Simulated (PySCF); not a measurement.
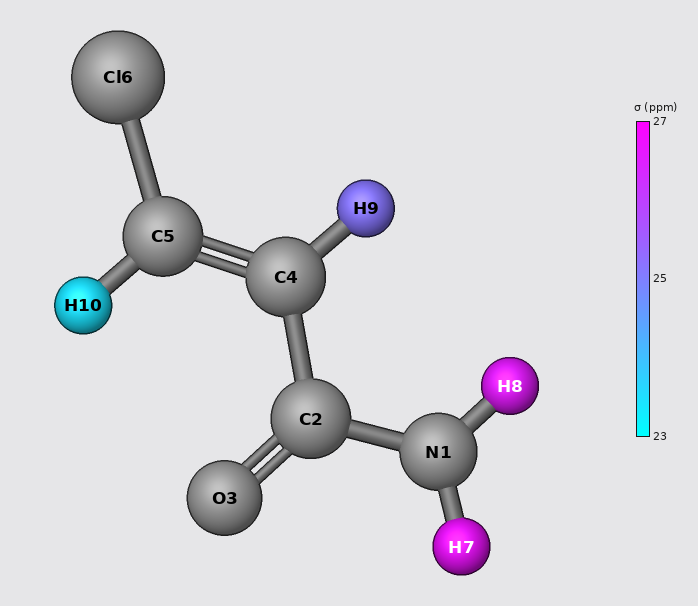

Atoms are coloured by their isotropic NMR shieldings (H only, the others grey). Computed geometry: PBE0-D3(BJ)/def2-SVP optimisation. No frequency run is at hand to confirm it as a minimum. Method: GIAO mPW1PW91/pcSseg-2 NMR shielding, non-relativistic, gas phase (PySCF 2.14.0).

Q: Which H atom is the most shielded (lowest chemical shift)?

A: H7 (26.73 ppm).

Q: Which H atom is the least shielded (highest chemical shift)?

A: H10 (23.45 ppm).

Q: How wide is the range of H shifts?

A: 3.28 ppm.

Give the isotropic NMR shieldings of the H atoms atom by atom.

```
atom  σ (ppm)
  H7    26.73
  H8    26.58
  H9    25.14
 H10    23.45
```

Time and hardware: the mPW1PW91/pcSseg-2 NMR shielding run behind this (10 atoms in its input) needed 30 s (wall time) on one thread (processor not recorded).
